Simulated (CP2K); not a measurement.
# GFN2-xTB run of SiCNClF2 (SMILES N#C[Si](F)(F)Cl)

Aim: the energy change on altering one bond length of SiCNClF2 at GFN2-xTB, from 2 runs. 

The results are computed with CP2K 2026.2.

3 further runs of the same task are left out: 3 that didn't finish.

### 1 Starting point

SiCNClF2 has 6 atoms, charge 0, and is taken as a singlet. As SMILES, `N#C[Si](F)(F)Cl`. Geometry: relaxed at PBE0-D4/def2-TZVP.

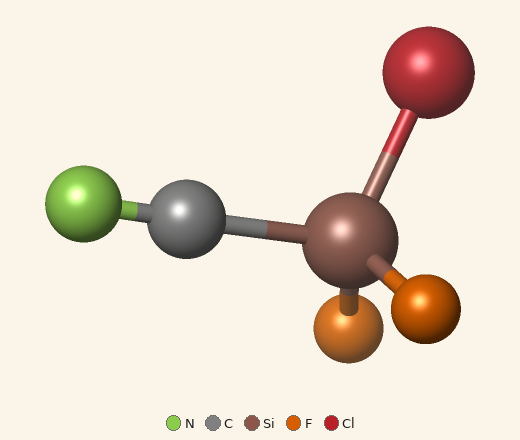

The structure, seen from a chosen angle (nitrogen green, carbon grey, silicon brown, fluorine orange, chlorine red).

### 2 The energy at GFN2-xTB

qs.inp

```
&GLOBAL
    PROJECT_NAME qs
    RUN_TYPE ENERGY
    PRINT_LEVEL MEDIUM
&END GLOBAL

&FORCE_EVAL
    METHOD QS
    &DFT
        CHARGE 0
        MULTIPLICITY 1
        &QS
            METHOD XTB
            EPS_DEFAULT 1.0E-10
            &XTB
                GFN_TYPE TBLITE
                &TBLITE
                    METHOD GFN2
                &END TBLITE
                CHECK_ATOMIC_CHARGES F
            &END XTB
        &END QS
        &POISSON
            PERIODIC NONE
            POISSON_SOLVER ANALYTIC
        &END POISSON
        &SCF
            SCF_GUESS ATOMIC
            EPS_SCF 1.0E-06
            MAX_SCF 150
            ADDED_MOS 2
            &DIAGONALIZATION
                ALGORITHM STANDARD
            &END DIAGONALIZATION
            &MIXING
                METHOD DIRECT_P_MIXING
                ALPHA 0.4
            &END MIXING
        &END SCF
        &PRINT
            &MOMENTS
                PERIODIC F
                REFERENCE COM
                MAX_MOMENT 1
            &END MOMENTS
            &MO ON
                ENERGIES T
                OCCUPATION_NUMBERS T
                NDIGITS 6
                &EACH
                    QS_SCF 0
                &END EACH
                ADD_LAST NUMERIC
            &END MO
            &HIRSHFELD OFF
            &END HIRSHFELD
        &END PRINT
    &END DFT
    &SUBSYS
        &CELL
            ABC [angstrom] 13.4 12.8 12.8
            PERIODIC NONE
        &END CELL
        &COORD
            UNIT bohr
            N      3.6384787    -2.0639589     2.0359909
            C      1.9466069    -1.1514101     1.0204521
            Si    -0.7453080     0.3339146    -0.5485875
            F     -2.8117235    -1.7391150    -0.9972085
            F      0.1655400     1.3590910    -3.1728502
            Cl    -2.1144146     3.1405358     1.5748978
        &END COORD
        &TOPOLOGY
            &CENTER_COORDINATES
            &END CENTER_COORDINATES
        &END TOPOLOGY
    &END SUBSYS
&END FORCE_EVAL
```

On the command line:

```bash
$ OMP_NUM_THREADS=1 cp2k.psmp qs.inp > qs.out
```

The program printed:

```text
CP2K| version string:                                       CP2K version 2026.2
[...]
 GLOBAL| Method name                                                        CP2K
[...]
 GLOBAL| Run type                                                         ENERGY
[...]
                             - Atoms:                                          6
[...]
                             - Spherical basis functions:                     34
[...]
 Number of electrons:                                                         34
[...]
  *** SCF run converged in    23 steps ***
[...]
  Fermi energy:                                                -0.32385034678340
[...]
 TB_DIPOLE| Moment [Debye]         -0.21207531       0.22373890       0.02701048
 TB_DIPOLE| Derivative [a.u.]       0.00000000       0.00000000       0.00000000
[...]
 ENERGY| Total FORCE_EVAL ( QS ) energy [hartree]            -20.905958200828245
[...]
```

Wall time 0.32 s (1 thread of Arm Neoverse V1, shared host).

### 3 The distorted shape, same level

qs.inp

```
&GLOBAL
 PROJECT qs
 RUN_TYPE ENERGY
 PRINT_LEVEL MEDIUM
&END GLOBAL

&FORCE_EVAL
 METHOD QUICKSTEP
 &DFT
  &QS
   METHOD XTB
   EPS_DEFAULT 1.0E-10
   &XTB
    GFN_TYPE TBLITE
    &TBLITE
     METHOD GFN2
    &END TBLITE
    CHECK_ATOMIC_CHARGES F
   &END XTB
  &END QS
  &POISSON
   PERIODIC NONE
   POISSON_SOLVER ANALYTIC
  &END POISSON
  &SCF
   SCF_GUESS ATOMIC
   EPS_SCF 1.0E-06
   MAX_SCF 150
   ADDED_MOS 2
   &DIAGONALIZATION
    ALGORITHM STANDARD
   &END DIAGONALIZATION
   &MIXING
    METHOD DIRECT_P_MIXING
    ALPHA 0.4
   &END MIXING
  &END SCF
  &PRINT
   &MOMENTS
    PERIODIC F
    REFERENCE COM
    MAX_MOMENT 1
   &END MOMENTS
   &MO ON
    ENERGIES T
    OCCUPATION_NUMBERS T
    NDIGITS 6
    &EACH
     QS_SCF 0
    &END EACH
    ADD_LAST NUMERIC
   &END MO
   &HIRSHFELD OFF
   &END HIRSHFELD
  &END PRINT
 &END DFT
 &SUBSYS
  &CELL
   ABC 13.4 12.8 13.9
   PERIODIC NONE
  &END CELL
  &COORD
   UNIT bohr
   N      2.9097927    -2.8841095     4.1354237
   C      1.2179209    -1.9715607     3.1198849
   Si    -1.4739939    -0.4862360     1.5508453
   F     -3.5404095    -2.5592655     1.1022243
   F      0.1655400     1.3590910    -3.1728502
   Cl    -2.8431005     2.3203853     3.6743306
  &END COORD
  &TOPOLOGY
   &CENTER_COORDINATES
   &END CENTER_COORDINATES
  &END TOPOLOGY
 &END SUBSYS
&END FORCE_EVAL
```

On the command line:

```bash
$ OMP_NUM_THREADS=1 cp2k.psmp -i qs.inp > qs.out 2>&1
```

The program printed:

```text
CP2K| version string:                                       CP2K version 2026.2
[...]
 GLOBAL| Method name                                                        CP2K
[...]
 GLOBAL| Run type                                                         ENERGY
[...]
                             - Atoms:                                          6
[...]
                             - Spherical basis functions:                     34
[...]
 Number of electrons:                                                         34
[...]
  *** SCF run converged in    47 steps ***
[...]
  Fermi energy:                                                -0.39332340725582
[...]
 TB_DIPOLE| Moment [Debye]         -1.51557004      -1.11318574       4.84532632
 TB_DIPOLE| Derivative [a.u.]       0.00000000       0.00000000       0.00000000
[...]
 ENERGY| Total FORCE_EVAL ( QS ) energy [hartree]            -20.771987191329789
[...]
```

It took 0.36 s on 1 thread of Arm Neoverse V1, shared host.

### 4 Summary of results

Level: GFN2-xTB.

| quantity | value |
| --- | --- |
| first shape: total energy | -20.90596 Eh |
| first shape: dipole moment (from atomic charges alone) | 0.31 D |
| first shape: HOMO energy | -12.40 eV |
| first shape: LUMO energy | -7.92 eV |
| first shape: HOMO–LUMO gap | 4.48 eV |
| first shape: dispersion energy | -12.20 kJ/mol |
| distorted shape: total energy | -20.77199 Eh |
| distorted shape: dipole moment (from atomic charges alone) | 5.20 D |
| distorted shape: HOMO energy | -11.18 eV |
| distorted shape: LUMO energy | -10.24 eV |
| distorted shape: HOMO–LUMO gap | 0.94 eV |
| distorted shape: dispersion energy | -11.56 kJ/mol |
| energy change with the Si3–F5 bond stretched from 1.567 to 2.820 Å | 3.646 eV |

In words: One bond (distorted shape) is far stretched, which a spin-restricted single reference describes badly. With the Si3–F5 bond stretched from 1.567 to 2.820 Å the energy rises by 3.65 eV (352 kJ/mol). The first shape isn't relaxed at this level, so the change isn't measured from a minimum. A restricted reference can't describe the breaking bond well at this length. The dipole (first shape) comes from point charges on the atoms alone, without atomic dipoles, so it is partial. The dipole (distorted shape) comes from point charges on the atoms alone, without atomic dipoles, so it is partial.
